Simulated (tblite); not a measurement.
## Run report: C7H12NP, geometry relaxation (part 1 of 4)

- system: C7H12NP, SMILES Cc1cc(C)p(N)c1C
- method: GFN2-xTB geometry optimisation, gas phase (tblite 0.8.0)

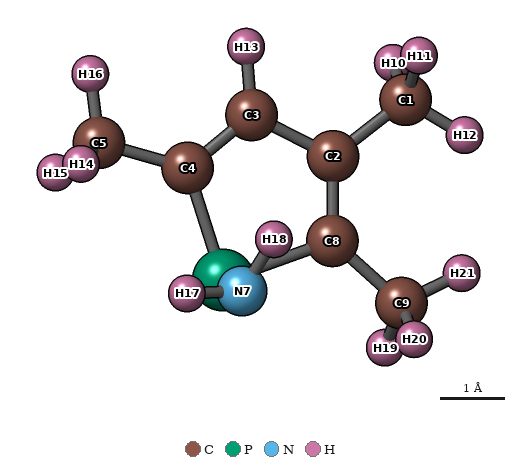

The starting structure (ball-and-stick view, seen at a tilt; atoms are numbered from 1 in the order of the input). Bond lengths as drawn: C–C 1.34 to 1.49 Å, C–H 1.08 to 1.10 Å, C–P 1.86 to 1.88 Å, H–N 1.02 Å and N–P 1.71 Å.

**The input**
```
{"job": {"kind": "relax", "xc": "GFN2-xTB", "basis": "xTB"}, "charge": 0, "multiplicity": 1}
C     -1.952600    -0.664400     1.504200
C     -0.899300    -0.350000     0.495200
C      0.351600    -1.120200     0.583300
C      1.282800    -0.806100    -0.336900
C      2.618300    -1.445100    -0.483000
P      0.668900     0.533600    -1.471900
N      1.410600     1.837700    -0.660000
C     -0.928900     0.570000    -0.475800
C     -2.010900     1.510800    -0.867700
H     -2.285900    -1.706100     1.417800
H     -1.590300    -0.506600     2.521000
H     -2.851900    -0.037800     1.385300
H      0.470100    -1.882600     1.343000
H      3.419200    -0.702900    -0.366000
H      2.714900    -1.882600    -1.482400
H      2.777800    -2.233700     0.261400
H      2.417100     1.837500    -0.806400
H      1.278100     1.751600     0.351800
H     -2.319000     1.348800    -1.901800
H     -1.666700     2.550800    -0.767600
H     -2.912700     1.414500    -0.244200
```

The first line tells a small driver script what to run in tblite; the rest is the geometry in Å.

Hardware: 1 CPU thread, shared host.

Run as:
```bash
OMP_NUM_THREADS=1 python <driver script> task.json out
```

**What the program printed**
```
step      E/eV     max force
  0    -721.59364    0.876
  1    -721.63321    0.612
  2    -721.64584    0.284
  3    -721.65407    0.191
  4    -721.66097    0.183
  5    -721.66499    0.175
  6    -721.67070    0.175
  7    -721.67502    0.175
  8    -721.67890    0.125
  9    -721.68215    0.145
 10    -721.68549    0.166
 11    -721.68861    0.165
 12    -721.69127    0.128
 13    -721.69362    0.120
 14    -721.69637    0.136
 15    -721.70022    0.190
 16    -721.70489    0.239
 17    -721.70909    0.207
 18    -721.71229    0.130
 19    -721.71478    0.105
 20    -721.71687    0.117
 21    -721.71876    0.125
 22    -721.72046    0.109
 23    -721.72211    0.100
 24    -721.72362    0.096
 25    -721.72461    0.064
 26    -721.72516    0.100
 27    -721.72564    0.056
 28    -721.72630    0.059
 29    -721.72702    0.061
 30    -721.72769    0.060
 31    -721.72842    0.056
 32    -721.72934    0.084
 33    -721.73068    0.103
 34    -721.73242    0.093
 35    -721.73404    0.076
 36    -721.73522    0.088
 37    -721.73614    0.082
 38    -721.73695    0.061
 39    -721.73766    0.055
 40    -721.73825    0.049
 41    -721.73868    0.046
 42    -721.73903    0.039
 43    -721.73937    0.046
 44    -721.73974    0.045
 45    -721.74013    0.046
 46    -721.74065    0.051
 47    -721.74133    0.054
 48    -721.74209    0.056
 49    -721.74281    0.062
 50    -721.74349    0.070
 51    -721.74428    0.068
 52    -721.74531    0.082
 53    -721.74652    0.094
 54    -721.74762    0.073
 55    -721.74841    0.056
 56    -721.74905    0.053
 57    -721.74965    0.071
 58    -721.75022    0.071
 59    -721.75065    0.051
 60    -721.75095    0.038
 61    -721.75119    0.039
 62    -721.75141    0.037
 63    -721.75158    0.025
 64    -721.75170    0.034
 65    -721.75178    0.023
 66    -721.75187    0.026
 67    -721.75199    0.024
 68    -721.75206    0.025
 69    -721.75217    0.023
 70    -721.75227    0.025
 71    -721.75241    0.032
 72    -721.75258    0.042
 73    -721.75278    0.044
 74    -721.75304    0.039
 75    -721.75336    0.053
 76    -721.75375    0.056
 77    -721.75419    0.047
 78    -721.75463    0.050
 79    -721.75505    0.054
 80    -721.75547    0.045
 81    -721.75585    0.049
 82    -721.75587    0.081
 83    -721.75636    0.039
 84    -721.75657    0.032
 85    -721.75695    0.029
 86    -721.75719    0.037
 87    -721.75743    0.036
 88    -721.75758    0.036
 89    -721.75773    0.033
 90    -721.75799    0.042
 91    -721.75833    0.035
 92    -721.75852    0.035
 93    -721.75879    0.039
 94    -721.75909    0.042
 95    -721.75949    0.053
 96    -721.75987    0.040
 97    -721.76011    0.067
 98    -721.76047    0.053
 99    -721.76082    0.039
100    -721.76121    0.028
101    -721.76134    0.029
102    -721.76152    0.026
103    -721.76167    0.025
104    -721.76183    0.027
105    -721.76197    0.031
106    -721.76210    0.028
107    -721.76223    0.031
108    -721.76235    0.025
109    -721.76242    0.024
110    -721.76245    0.011
111    -721.76248    0.011
112    -721.76251    0.012
113    -721.76255    0.012
114    -721.76259    0.012
115    -721.76263    0.013
116    -721.76267    0.012
117    -721.76273    0.013
118    -721.76278    0.012
119    -721.76281    0.011
120    -721.76282    0.010
```

**Trajectory as extended XYZ (Å, eV, eV/Å), 39 of the 121 frames kept, from step=0 to step=120**
```
21
Properties=species:S:1:pos:R:3:forces:R:3 step=0 energy=-721.59364
C    -1.9526   -0.6644    1.5042   -0.8310   0.1750   0.0600
C    -0.8993   -0.3500    0.4952    0.3090  -0.4640   0.3270
C     0.3516   -1.1202    0.5833   -0.0130   0.3720  -0.5540
C     1.2828   -0.8061   -0.3369   -0.6120  -0.4530   0.3010
C     2.6183   -1.4451   -0.4830    0.2680  -0.0250  -0.0690
P     0.6689    0.5336   -1.4719   -0.4640  -0.3900   0.6330
N     1.4106    1.8377   -0.6600    0.3030   0.4220   0.4230
C    -0.9289    0.5700   -0.4758    0.5400  -0.0150  -0.5320
C    -2.0109    1.5108   -0.8677   -0.4030   0.3380   0.2650
H    -2.2859   -1.7061    1.4178    0.2190   0.1610  -0.0070
H    -1.5903   -0.5066    2.5210    0.1200  -0.0640  -0.0760
H    -2.8519   -0.0378    1.3853    0.3880  -0.1590  -0.0510
H     0.4701   -1.8826    1.3430    0.0230   0.1140  -0.0530
H     3.4192   -0.7029   -0.3660   -0.1170  -0.1240  -0.0660
H     2.7149   -1.8826   -1.4824    0.0210   0.0720   0.1520
H     2.7778   -2.2337    0.2614   -0.1150   0.1810  -0.1330
H     2.4171    1.8375   -0.8064   -0.0550   0.1150  -0.2460
H     1.2781    1.7516    0.3518   -0.0840   0.0990  -0.1530
H    -2.3190    1.3488   -1.9018    0.1560   0.0210   0.0150
H    -1.6667    2.5508   -0.7676    0.0160  -0.2790  -0.1440
H    -2.9127    1.4145   -0.2442    0.3320  -0.0980  -0.0920
21
Properties=species:S:1:pos:R:3:forces:R:3 step=3 energy=-721.65407
C    -1.9688   -0.6608    1.5057    0.0690   0.0340  -0.0600
C    -0.8983   -0.3561    0.5000   -0.0760  -0.0420   0.0390
C     0.3432   -1.1194    0.5783   -0.0360  -0.0220  -0.0940
C     1.2723   -0.8239   -0.3373   -0.1390  -0.0880   0.0480
C     2.6206   -1.4446   -0.4848   -0.0710   0.0000  -0.0170
P     0.6559    0.5231   -1.4447    0.1110   0.0690   0.0480
N     1.4168    1.8519   -0.6503   -0.0370  -0.0120   0.0130
C    -0.9169    0.5642   -0.4838   -0.1520   0.0280   0.1130
C    -2.0149    1.5146   -0.8625    0.1400  -0.1280   0.0120
H    -2.2776   -1.7016    1.4175    0.0340  -0.0350  -0.0130
H    -1.5863   -0.5099    2.5158    0.0360  -0.0170  -0.0230
H    -2.8451   -0.0366    1.3803   -0.0580   0.0970  -0.0680
H     0.4707   -1.8743    1.3380   -0.0070  -0.0450   0.0840
H     3.4154   -0.7057   -0.3690   -0.0300   0.0400  -0.0260
H     2.7166   -1.8803   -1.4779    0.0380  -0.0130  -0.0370
H     2.7729   -2.2269    0.2568   -0.0310  -0.0020   0.0190
H     2.4184    1.8438   -0.8198   -0.0360   0.0930  -0.1430
H     1.2746    1.7578    0.3533    0.0240   0.1350   0.0740
H    -2.3113    1.3508   -1.8992    0.0770   0.0070   0.0020
H    -1.6643    2.5428   -0.7741    0.0730  -0.0040  -0.0490
H    -2.9027    1.4079   -0.2426    0.0730  -0.0950   0.0760
21
Properties=species:S:1:pos:R:3:forces:R:3 step=6 energy=-721.67070
C    -1.9730   -0.6574    1.5025   -0.0800  -0.0320   0.0380
C    -0.9069   -0.3623    0.5032    0.0760  -0.0310  -0.0490
C     0.3296   -1.1317    0.5756    0.0230  -0.0720   0.0550
C     1.2573   -0.8399   -0.3389    0.0620   0.0800  -0.0110
C     2.6119   -1.4453   -0.4876   -0.0040  -0.0330  -0.0040
P     0.6601    0.5272   -1.4273   -0.0530   0.0030  -0.1240
N     1.4152    1.8572   -0.6427   -0.0220  -0.0200   0.0200
C    -0.9199    0.5607   -0.4735    0.1700   0.0020  -0.0430
C    -2.0040    1.5063   -0.8589   -0.0400   0.0740  -0.0010
H    -2.2698   -1.7023    1.4155   -0.0750  -0.0010  -0.0010
H    -1.5802   -0.5130    2.5093   -0.0320   0.0370   0.0160
H    -2.8472   -0.0246    1.3689    0.0360  -0.0510   0.0230
H     0.4680   -1.8751    1.3453   -0.0550  -0.0870   0.0540
H     3.4056   -0.7015   -0.3741   -0.1130   0.0230   0.0020
H     2.7220   -1.8809   -1.4805   -0.0180  -0.0150  -0.0060
H     2.7662   -2.2240    0.2572    0.0050  -0.0230   0.0110
H     2.4115    1.8625   -0.8463   -0.0870   0.1080  -0.0130
H     1.2789    1.7826    0.3645    0.1150   0.1140   0.0050
H    -2.2957    1.3508   -1.8974    0.0200  -0.0730  -0.0110
H    -1.6522    2.5360   -0.7833    0.0490  -0.0080   0.0370
H    -2.8862    1.3916   -0.2318    0.0240   0.0050   0.0010
21
Properties=species:S:1:pos:R:3:forces:R:3 step=9 energy=-721.68215
C    -1.9793   -0.6590    1.5016    0.0880  -0.0180  -0.0420
C    -0.9064   -0.3714    0.5011    0.0110  -0.0010   0.0150
C     0.3254   -1.1490    0.5773    0.0390   0.0380   0.0040
C     1.2505   -0.8441   -0.3382    0.0430  -0.0740   0.0190
C     2.6037   -1.4504   -0.4902    0.0120  -0.0060   0.0080
P     0.6613    0.5313   -1.4286    0.0130  -0.0870   0.1150
N     1.4087    1.8583   -0.6369   -0.0320   0.0750  -0.0620
C    -0.9074    0.5596   -0.4689   -0.0390  -0.0280  -0.0330
C    -1.9949    1.5046   -0.8565    0.0760  -0.0380   0.0000
H    -2.2759   -1.7038    1.4141   -0.0940   0.0160   0.0200
H    -1.5810   -0.5102    2.5064   -0.0690   0.0180  -0.0010
H    -2.8470   -0.0208    1.3630   -0.0030  -0.0510   0.0340
H     0.4581   -1.8883    1.3576   -0.0310  -0.0020  -0.1030
H     3.3836   -0.6940   -0.3776   -0.0190   0.0120   0.0160
H     2.7233   -1.8842   -1.4838   -0.0530  -0.0140   0.0310
H     2.7619   -2.2253    0.2590    0.0160   0.0010  -0.0290
H     2.3950    1.8938   -0.8697    0.0140   0.1120  -0.0110
H     1.2988    1.8176    0.3745    0.0580  -0.0010  -0.0320
H    -2.2811    1.3406   -1.8964   -0.0120  -0.0450   0.0430
H    -1.6359    2.5312   -0.7849   -0.0060   0.0190   0.0460
H    -2.8703    1.3802   -0.2231   -0.0110   0.0750  -0.0390
21
Properties=species:S:1:pos:R:3:forces:R:3 step=13 energy=-721.69362
C    -1.9784   -0.6645    1.4969   -0.1070   0.0020   0.0550
C    -0.9031   -0.3808    0.5022   -0.0480  -0.0330   0.0610
C     0.3256   -1.1591    0.5805   -0.0560  -0.0350   0.0180
C     1.2510   -0.8580   -0.3321    0.0190   0.0620   0.0340
C     2.6006   -1.4574   -0.4904    0.0280  -0.0050   0.0230
P     0.6711    0.5223   -1.4125    0.0410   0.0650  -0.0410
N     1.3991    1.8740   -0.6426    0.0390   0.0090  -0.0100
C    -0.9003    0.5493   -0.4660    0.0120   0.0300   0.0140
C    -1.9776    1.5001   -0.8530   -0.0480   0.0130   0.0150
H    -2.3002   -1.7022    1.4172    0.0210  -0.0280   0.0090
H    -1.5951   -0.5051    2.5046    0.0130  -0.0390   0.0300
H    -2.8461   -0.0274    1.3622   -0.0310   0.0450  -0.0470
H     0.4424   -1.9074    1.3498    0.0140  -0.0820  -0.0120
H     3.3616   -0.6841   -0.3780    0.0900  -0.0340  -0.0100
H     2.7134   -1.8916   -1.4829   -0.0010  -0.0080  -0.0090
H     2.7641   -2.2299    0.2571    0.0650  -0.0390   0.0220
H     2.3776    1.9518   -0.8980   -0.0110   0.0790  -0.0770
H     1.3301    1.8509    0.3734   -0.0320  -0.0480  -0.0440
H    -2.2687    1.3221   -1.8879    0.0010   0.0350  -0.0190
H    -1.6200    2.5278   -0.7779    0.0210  -0.0260  -0.0280
H    -2.8561    1.3863   -0.2230   -0.0320   0.0360   0.0160
21
Properties=species:S:1:pos:R:3:forces:R:3 step=16 energy=-721.70489
C    -1.9960   -0.6699    1.5021   -0.0040   0.0080  -0.0140
C    -0.9118   -0.3930    0.5138    0.0560   0.0070  -0.0980
C     0.3155   -1.1749    0.5846    0.0490  -0.0940   0.0050
C     1.2534   -0.8640   -0.3138    0.0930   0.1060   0.0620
C     2.6045   -1.4655   -0.4845   -0.0120   0.0060   0.0290
P     0.6918    0.5234   -1.3948   -0.2350  -0.0290  -0.0290
N     1.3976    1.8969   -0.6543    0.0090  -0.0250  -0.0030
C    -0.8967    0.5393   -0.4534    0.1110   0.0790  -0.0030
C    -1.9664    1.4953   -0.8466   -0.0290   0.0370  -0.0060
H    -2.3222   -1.7060    1.4236    0.0080  -0.0220   0.0090
H    -1.6097   -0.5100    2.5087   -0.0410  -0.0280   0.0350
H    -2.8543   -0.0237    1.3508   -0.0330   0.0190   0.0090
H     0.4293   -1.9450    1.3324   -0.0150  -0.0720   0.0200
H     3.3628   -0.6834   -0.3808    0.0290  -0.1440  -0.0330
H     2.7014   -1.9008   -1.4816    0.0140   0.0500   0.0790
H     2.7825   -2.2424    0.2585    0.0370   0.0380  -0.0160
H     2.3588    2.0347   -0.9480   -0.0480   0.0290  -0.0440
H     1.3550    1.8719    0.3609    0.0150  -0.0070   0.0300
H    -2.2559    1.3118   -1.8807   -0.0060   0.0400  -0.0290
H    -1.5992    2.5188   -0.7772    0.0460   0.0170  -0.0480
H    -2.8491    1.4034   -0.2203   -0.0430  -0.0160   0.0430
21
Properties=species:S:1:pos:R:3:forces:R:3 step=19 energy=-721.71478
C    -2.0085   -0.6735    1.5032    0.0760  -0.0080  -0.0620
C    -0.9134   -0.4040    0.5160    0.0060  -0.0240   0.0140
C     0.3133   -1.1946    0.5868    0.0060   0.0280  -0.0240
C     1.2642   -0.8552   -0.2902   -0.0160  -0.0130   0.0130
C     2.6078   -1.4705   -0.4754    0.0040   0.0280   0.0170
P     0.6896    0.5231   -1.3847    0.0190  -0.0300   0.0770
N     1.3954    1.9099   -0.6658   -0.0810  -0.0280  -0.0070
C    -0.8885    0.5411   -0.4407   -0.0850   0.0070   0.0570
C    -1.9613    1.4962   -0.8416    0.0310   0.0200   0.0120
H    -2.3395   -1.7104    1.4297    0.0150   0.0390  -0.0230
H    -1.6279   -0.5173    2.5153   -0.0510  -0.0020  -0.0530
H    -2.8636   -0.0206    1.3439    0.0470  -0.0460   0.0270
H     0.4173   -1.9844    1.3189   -0.0200   0.0200  -0.0320
H     3.3732   -0.6989   -0.3861    0.0970  -0.0320  -0.0080
H     2.6921   -1.9032   -1.4728   -0.0180   0.0130   0.0120
H     2.8025   -2.2497    0.2596   -0.0360   0.0250   0.0270
H     2.3364    2.1030   -0.9919   -0.0860  -0.0530  -0.0300
H     1.3771    1.8844    0.3502    0.0490   0.0060  -0.0100
H    -2.2481    1.3091   -1.8774   -0.0030   0.0240   0.0330
H    -1.5789    2.5146   -0.7820   -0.0030   0.0420  -0.0350
H    -2.8482    1.4178   -0.2153    0.0480  -0.0160  -0.0050
21
Properties=species:S:1:pos:R:3:forces:R:3 step=22 energy=-721.72046
C    -2.0083   -0.6771    1.4977   -0.0630  -0.0340   0.0540
C    -0.9129   -0.4118    0.5173   -0.0250   0.0210   0.0240
C     0.3121   -1.2034    0.5864   -0.0210   0.0230   0.0110
C     1.2707   -0.8508   -0.2762    0.0120   0.0020  -0.0090
C     2.6111   -1.4696   -0.4682    0.0480  -0.0030  -0.0010
P     0.6860    0.5180   -1.3702    0.0570   0.0150  -0.0490
N     1.3838    1.9147   -0.6717   -0.0270   0.0390   0.0240
C    -0.8899    0.5431   -0.4285    0.0400  -0.0280  -0.0370
C    -1.9553    1.5009   -0.8370    0.0090   0.0190   0.0130
H    -2.3460   -1.7094    1.4288    0.0020  -0.0620  -0.0530
H    -1.6434   -0.5217    2.5129    0.0480   0.0080   0.0240
H    -2.8624   -0.0244    1.3428    0.0050   0.0050  -0.0390
H     0.4080   -2.0031    1.3076   -0.0090   0.0070  -0.0030
H     3.3924   -0.7131   -0.3904    0.0440   0.0330   0.0180
H     2.6846   -1.9023   -1.4655   -0.0270  -0.0250  -0.0220
H     2.8076   -2.2495    0.2643   -0.0470  -0.0080   0.0490
H     2.3109    2.1313   -1.0213   -0.0770  -0.0620  -0.0460
H     1.3957    1.8922    0.3443    0.0260   0.0030  -0.0020
H    -2.2440    1.3113   -1.8716    0.0020  -0.0100   0.0160
H    -1.5678    2.5185   -0.7900   -0.0160   0.0230   0.0120
H    -2.8418    1.4233   -0.2119    0.0170   0.0340   0.0180
```

The GFN2-xTB geometry optimisation behind this (21 atoms in its input) needed 0.57 s of wall time on one thread of AMD EPYC 9R45, with a peak memory of 0.18 GiB. The machine was shared with other jobs.
